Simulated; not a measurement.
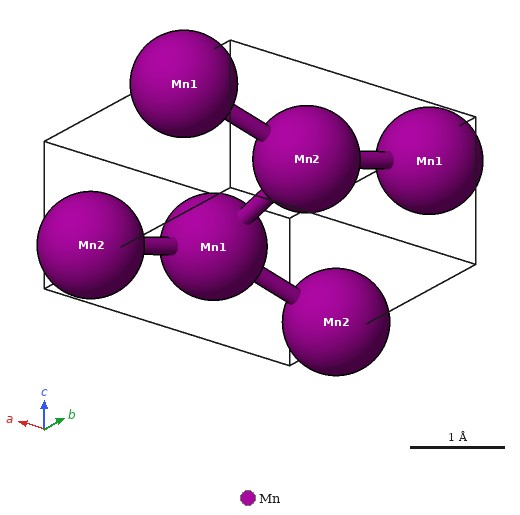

*The input geometry (ball-and-stick view of the cell 2 times as large as that of the calculation, set on its symmetry axes, seen at an oblique angle; atoms are numbered from 1 in the order of the input).*

Run report: Mn, geometry relaxation

- system: Mn (I4₁/amd, 2 atoms in the cell)
- method: DFT, PBE, all-electron LAPW, scalar-relativistic

The run did not end well. It belongs to a series of runs on one base structure; here: beta_tin relaxed under pressure, LAPW. Figures and captions count atoms from 1; the log counts them from 0 in places.

## What the program printed
```
The last accepted step is kept in [file] (removed where the run ends without a failure and the disk answers)
LAPW: plane waves up to 14.372 Å⁻¹, error target 5.0e-4 eV per atom; small_component_spin mean_spin; Mn in spheres of 0.826 Å, 23 of its electrons in bands, Dirac shells [] (how accurate: hamiltonian.pseudopotentials.lapw.basis_error, Limitations)
Engine: dft, aarch64-unknown-linux-gnu
Pseudopotentials: kind: all_electron
Pseudopotential: Mn, LAPW, valence charge 23, lapw/all_electron/scalar/gaussian/Mn, Koelling and Harmon's equation, gaussian nucleus
Functional definition: PBE
  parameter kappa = 0.804
  parameter beta = 0.06672455060314922
  exchange = pbe_x(kappa = kappa, mu = beta*pi^2/3)
  correlation = pbe_c(beta = beta)
Crystal: 2 atoms, lattice volume = 9.381 Å³
Basis set: ecut = 786.9324773631065 eV, 467 PW (Γ), FFT grids on a1+a2, a2, a3, exchange–correlation at level 2
Bands: 32, of which v1, the nominal top of the filled ones, is band 23 counted from 1 (22 counted from 0)
Symmetry: 16 space group operations
Space group: I41/amd (ITA 141), of the structure as read, at distance tolerance 2.1e-5 Å
Magnetic group: BNS 141.551 (UNI 1211), of the structure as read, at distance tolerance 2.1e-5 Å
k-points: 1063 of 13824
Non-local potential: Mn, projectors of the file, none
Initial density: superposition of atomic densities (chi_scale 0.1, normalization cell)
Starting moments: Σ|m| = 6 μB on 2 of 2 sites
Initial wavefunctions: plane waves of lowest kinetic energy (no species holds an atomic orbital)
Functional: x = pbe(κ = 0.804, μ = 0.2195149727645171), c = pbe(β = 0.06672455060314922)
iter 1 solved again at ethr=1.83e-4 eV; its pass at ethr=1.00e-1 eV (dr2=8.40e-2 eV) is discarded
SCF iter   1: F=—  HF=-63023.961449 eV  |F-HF|=—  |Δ(HF+E_count)|=         —  Δρ=2.27e-1 (↑2.10e-1 ↓2.27e-1)  dr2=8.42e-2  dr2_m=4.06e0  M=2.353 μB ∫|m|=2.355 μB  β_m=0.30  ethr=1.83e-4  ⟨swp⟩=2.9  Hψ=444943  notcnv=0
Mixer restart at iter 1: flushing history
preconditioner: auto → none  [metal: Δε(μ)=0.002 eV  Ē_g=42.203 eV  σ=0.080 eV  W_gap=0.01  n_scr=4 (ndim 8)  ℏωp=61.8 eV  f_vac=0.000  D(μ)=1.36/eV (n_scr^D=16)  sad-step TF]
SCF iter   2: F=—  HF=-63029.687952 eV  |F-HF|=—  |Δ(HF+E_count)|=         —  Δρ=2.89e-1 (↑2.82e-1 ↓2.89e-1)  dr2=2.72e-2  dr2_m=6.99e0  M=0.416 μB ∫|m|=0.416 μB  β_m=1.00  ethr=1.83e-4  ⟨swp⟩=2.5  Hψ=210060  notcnv=0
Mixer restart at iter 2: flushing history
iter 3 solved again at ethr=5.18e-7 eV; its pass at ethr=1.09e-4 eV (dr2=2.38e-4 eV) is discarded
SCF iter   3: F=—  HF=-63028.392651 eV  |F-HF|=—  |Δ(HF+E_count)|=    1.30e0  Δρ=2.07e-2 (↑1.96e-2 ↓2.07e-2)  dr2=2.38e-4  dr2_m=3.48e-2  M=0.080 μB ∫|m|=0.080 μB  β_m=0.30  ethr=5.18e-7  ⟨swp⟩=2.5  Hψ=349674  notcnv=0
SCF iter   4: F=—  HF=-63028.395104 eV  |F-HF|=—  |Δ(HF+E_count)|=         —  Δρ=1.56e-2 (↑1.50e-2 ↓1.56e-2)  dr2=7.07e-5  dr2_m=2.01e-2  M=0.060 μB ∫|m|=0.060 μB  β_m=0.65  ethr=5.17e-7  ⟨swp⟩=2.5  Hψ=190422  notcnv=0
the basis was enlarged: its passes take 934.9 KiB over the memory plan, 2 of 2 planned eigensolver slots
SCF iter   5: F=—  HF=-63028.398232 eV  |F-HF|=—  |Δ(HF+E_count)|=   3.13e-3  Δρ=6.01e-4 (↑5.14e-4 ↓6.01e-4)  dr2=3.94e-5  dr2_m=5.31e-6  M=-0.000 μB ∫|m|=0.002 μB  β_m=0.57  ethr=1.54e-7  ⟨swp⟩=3.0  Hψ=220963  notcnv=0
SCF iter   6: F=—  HF=-63028.398126 eV  |F-HF|=—  |Δ(HF+E_count)|=   1.06e-4  Δρ=1.97e-4 (↑1.97e-4 ↓1.65e-4)  dr2=1.40e-7  dr2_m=2.72e-6  M=-0.000 μB ∫|m|=0.001 μB  β_m=0.63  ethr=8.57e-8  ⟨swp⟩=3.0  Hψ=194132  notcnv=0
SCF iter   7: F=—  HF=-63028.398130 eV  |F-HF|=—  |Δ(HF+E_count)|=   3.52e-6  Δρ=8.89e-5 (↑8.89e-5 ↓7.56e-5)  dr2=8.48e-9  dr2_m=5.77e-7  M=0.000 μB ∫|m|=0.001 μB  β_m=0.82  ethr=3.04e-10  ⟨swp⟩=3.0  Hψ=219786  notcnv=0
SCF iter   8: F=—  HF=-63028.398131 eV  |F-HF|=—  |Δ(HF+E_count)|=   1.08e-6  Δρ=1.22e-5 (↑1.21e-5 ↓1.22e-5)  dr2=7.35e-10  dr2_m=1.22e-8  M=0.000 μB ∫|m|=0.000 μB  β_m=0.83  ethr=1.84e-11  ⟨swp⟩=3.1  Hψ=221086  notcnv=0
SCF iter   9: F=—  HF=-63028.398131 eV  |F-HF|=—  |Δ(HF+E_count)|=   2.02e-8  Δρ=1.79e-6 (↑1.79e-6 ↓1.56e-6)  dr2=1.88e-11  dr2_m=2.34e-10  M=0.000 μB ∫|m|=0.000 μB  β_m=0.87  ethr=1.58e-11 (applied; sched 1.60e-12)  ⟨swp⟩=3.0  Hψ=208237  notcnv=0
SCF iter  10: F=—  HF=-63028.398131 eV  |F-HF|=—  |Δ(HF+E_count)|=  5.82e-11  Δρ=2.19e-7 (↑1.99e-7 ↓2.19e-7)  dr2=2.03e-12  dr2_m=2.73e-12  M=-0.000 μB ∫|m|=0.000 μB  β_m=0.89  ethr=1.38e-11 (applied; sched 1.00e-12)  ⟨swp⟩=2.0  Hψ=188072  notcnv=0
SCF iter  11: F=-63028.398131 eV  HF=-63028.398131 eV  |F-HF|=2.91e-11  |Δ(HF+E_count)|=  3.64e-11  Δρ=4.35e-8 (↑4.02e-8 ↓4.35e-8)  dr2=4.94e-14  dr2_m=1.21e-13  M=-0.000 μB ∫|m|=0.000 μB  ethr=1.38e-11 (applied; sched 1.00e-12)  ⟨swp⟩=2.0  Hψ=188072  notcnv=0
WARN: the starting moments were not kept: the SCF closed with an absolute magnetisation of 2.7e-7 μB, where they sum to 6 μB in size (2 sites). That is at most 0.1 of that sum. Measured as dr2_m measures the in/out step, that magnetisation stands 2.3e-14 eV from none, at or under the dr2_threshold of 1.0e-7 eV: it is no larger than a step whose dr2_m would equal this threshold. The system may hold no moment; this SCF shows only that its start led to no more than that. To try another start: raise the starting moments (crystal.atoms[].spin, magnetization.per_species, magnetization.initial_magnetization, or on a non-collinear deck that types none of these the spinor_matrix: blocks that start its atoms; where the total moment is fixed, keep their sum and leave initial_magnetization as it is; typed ones take the place of any that the run laid by itself, positive ones on a crystal's lanthanoids without a Hubbard term where scf.initial_density.shell_occupations: [] is typed) or, if the notice of its spin-set hold's release reads "site moments contracting" or "site moments show no strong build", lengthen the hold (scf.mixing.spin_hold: { on: { confirm: 4 } }). Each may lead to a state that holds a moment. A second SCF, from the converged charge density, with the starting moments and any scf.initial_density.shell_occupations laid on it anew, would have followed, and was not run: the deck does not ask for one (magnetization.retry_lost_moments is false, the default). To let it run, set magnetization.retry_lost_moments: true and run the deck again, where that key's refused combinations let it; where memory then withholds it, that run's warning says so.
SCF 1 converged in 11 iterations: F = -63028.398131 eV  dr2 = 4.94e-14
relax step   1: F+E_penalty+E_count = -63028.39813067 eV  Δ(F+E_penalty+E_count) = +0.000e0 eV  max|allowed force component| = 3.253e-19 eV/Å  Δτ_max = 0.0000 Å  P = +1335.282 GPa  Ω = 9.381 Å³  (11 SCF iters, accepted)
Crystal: 2 atoms, lattice volume = 9.480 Å³
Basis set: ecut = 781.4732575838077 eV, 467 PW (Γ), FFT grids on a1+a2, a2, a3, exchange–correlation at level 2
Initial density: handed on by an earlier stage of this run
Starting moments: Σ|m| = 6 μB on 2 of 2 sites; this step starts from the density that it was given
Initial wavefunctions: those handed on with the density
iter 1 solved again at ethr=3.02e-7 eV; its pass at ethr=1.00e-1 eV (dr2=1.39e-4 eV) is discarded
SCF iter   1: F=—  HF=-63029.205824 eV  |F-HF|=—  |Δ(HF+E_count)|=         —  Δρ=1.02e-3 (↑1.02e-3 ↓1.02e-3)  dr2=1.41e-4  dr2_m=1.55e-13  M=-0.000 μB ∫|m|=0.000 μB  β_m=0.65  ethr=3.02e-7  ⟨swp⟩=3.8  Hψ=355325  notcnv=0
preconditioner: auto → none  [metal: Δε(μ)=0.001 eV  Ē_g=41.666 eV  σ=0.080 eV  W_gap=0.00  n_scr=4 (ndim 8)  ℏωp=61.5 eV  f_vac=0.000  D(μ)=1.33/eV (n_scr^D=16)]
iter 2 solved again at ethr=2.56e-9 eV; its pass at ethr=3.02e-7 eV (dr2=1.18e-6 eV) is discarded
SCF iter   2: F=—  HF=-63029.205569 eV  |F-HF|=—  |Δ(HF+E_count)|=   2.54e-4  Δρ=1.23e-4 (↑1.23e-4 ↓1.23e-4)  dr2=1.18e-6  dr2_m=3.52e-14  M=-0.000 μB ∫|m|=0.000 μB  β_m=0.42  ethr=2.56e-9  ⟨swp⟩=2.3  Hψ=326293  notcnv=0
SCF iter   3: F=—  HF=-63029.205583 eV  |F-HF|=—  |Δ(HF+E_count)|=   1.39e-5  Δρ=1.16e-4 (↑1.16e-4 ↓1.16e-4)  dr2=1.16e-6  dr2_m=2.25e-14  M=-0.000 μB ∫|m|=0.000 μB  β_m=0.62  ethr=2.56e-9  ⟨swp⟩=3.0  Hψ=203986  notcnv=0
SCF iter   4: F=—  HF=-63029.205599 eV  |F-HF|=—  |Δ(HF+E_count)|=   1.58e-5  Δρ=2.64e-5 (↑2.64e-5 ↓2.64e-5)  dr2=1.31e-7  dr2_m=1.75e-15  M=-0.000 μB ∫|m|=0.000 μB  β_m=0.81  ethr=2.53e-9  ⟨swp⟩=3.0  Hψ=203958  notcnv=0
SCF iter   5: F=—  HF=-63029.205602 eV  |F-HF|=—  |Δ(HF+E_count)|=   2.86e-6  Δρ=1.08e-5 (↑1.08e-5 ↓1.08e-5)  dr2=2.02e-8  dr2_m=1.27e-16  M=-0.000 μB ∫|m|=0.000 μB  β_m=0.83  ethr=2.85e-10  ⟨swp⟩=3.0  Hψ=203978  notcnv=0
SCF iter   6: F=-63029.205602 eV  HF=-63029.205602 eV  |F-HF|=1.90e-8  |Δ(HF+E_count)|=   2.56e-7  Δρ=8.37e-6 (↑8.37e-6 ↓8.37e-6)  dr2=1.25e-8  dr2_m=1.45e-17  M=-0.000 μB ∫|m|=0.000 μB  ethr=4.40e-11  ⟨swp⟩=3.0  Hψ=203933  notcnv=0
the starting moments were not kept: the SCF closed with an absolute magnetisation of 1.3e-9 μB, where they sum to 6 μB in size (2 sites). That is at most 0.1 of that sum. Measured as dr2_m measures the in/out step, that magnetisation stands 5.3e-19 eV from none, at or under the dr2_threshold of 1.0e-7 eV: it is no larger than a step whose dr2_m would equal this threshold.
SCF 2 converged in 6 iterations: F = -63029.205602 eV  dr2 = 1.25e-8
relax step   2: F+E_penalty+E_count = -63029.20560223 eV  Δ(F+E_penalty+E_count) = -8.075e-1 eV  max|allowed force component| = 1.735e-18 eV/Å  Δτ_max = 0.0000 Å  P = +1292.386 GPa  Ω = 9.480 Å³  (6 SCF iters, accepted)
```

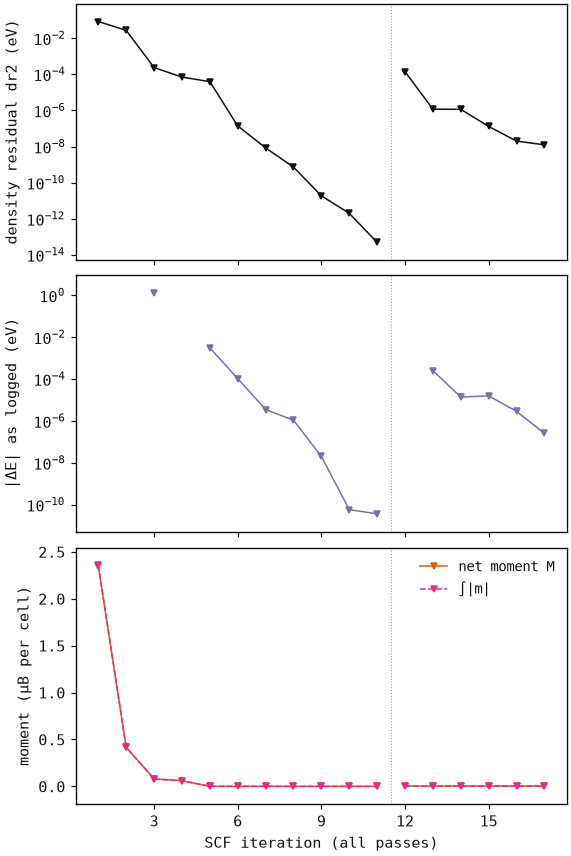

*Convergence of the self-consistent field: density residual dr2, size of the energy change and magnetic moment against the SCF iteration. The dotted lines part the SCF passes of the relaxation: geometry steps, rejected trials and re-solves on a re-selected basis.*

The passes take 11 and 6 iterations. The net moment goes from 2.4 to 0.0 μB per cell, and ∫|m| falls to zero.

```
Crystal: 2 atoms, lattice volume = 9.462 Å³
Basis set: ecut = 782.4425656691437 eV, 467 PW (Γ), FFT grids on a1+a2, a2, a3, exchange–correlation at level 2
```

## Trajectory as extended XYZ (Å, eV, eV/Å), 2 frames, from step=1 to step=2
```
2
Lattice="-1.6464 1.6464 0.8653 1.6464 -1.6464 0.8653 1.6464 1.6464 -0.8653" Properties=species:S:1:pos:R:3:forces:R:3 step=1 energy=-63028.39813 pressure_GPa=1335.28
Mn    0.0000   -0.8232   -0.2163    0.0000   0.0000   0.0000
Mn    0.0000    0.8232    0.2163    0.0000   0.0000   0.0000
2
Lattice="-1.6523 1.6523 0.8681 1.6523 -1.6523 0.8681 1.6523 1.6523 -0.8681" Properties=species:S:1:pos:R:3:forces:R:3 step=2 energy=-63029.20560 pressure_GPa=1292.39
Mn    0.0000   -0.8262   -0.2170    0.0000   0.0000   0.0000
Mn    0.0000    0.8262    0.2170    0.0000   0.0000   0.0000
```

This output came from the following input.

## Input file
```yaml
crystal:
  lattice:
    - [-1.6463837341, 1.6463837341, 0.8652543958]
    - [1.6463837341, -1.6463837341, 0.8652543958]
    - [1.6463837341, 1.6463837341, -0.8652543958]
  atoms:
    - { symbol: Mn, position: [-0.375, -0.125, -0.25], spin: 3.0 }
    - { symbol: Mn, position: [0.375, 0.125, 0.25], spin: 3.0 }
magnetization:
  spin_polarized: true
kpoints:
  mp_grid: { grid: [24, 24, 24] }
scf:
  occupations: { method: fermi_dirac, width: 0.08 }
hamiltonian:
  xc: pbe
  pseudopotentials: { kind: all_electron, lapw: { basis_error: 0.0005 } }
output:
  forces: true
  stress: true
  eigenvalues: true
relax:
  f_tol: 0.005
  max_steps: 12
  cell: { p_target: 1300.0, stress_tol: 0.65 }
```

Launch command:
```bash
dft run input.yaml --threads 2 --pin off --max-ram 7168MiB --backend cpu --events-out ev --progress --plain --runs-dir out
```

## Outcome

```tsv
quantity	value
outcome	stopped at the time limit
space group (tolerance 0.01 Å)	I4₁/amd (141)
final cell	a = 2.493 Å, b = 2.493 Å, c = 2.493 Å, α = 96.97°, β = 96.97°, γ = 139.24°
hardware	2 threads of Arm Neoverse V1, 24 GiB of memory available, shared host
wall time	13 min (CPU time 26 min)
peak memory	4.9 GiB
```

The run was cut off by its time limit, so the output is incomplete. The program warns: some starting moments were not kept.
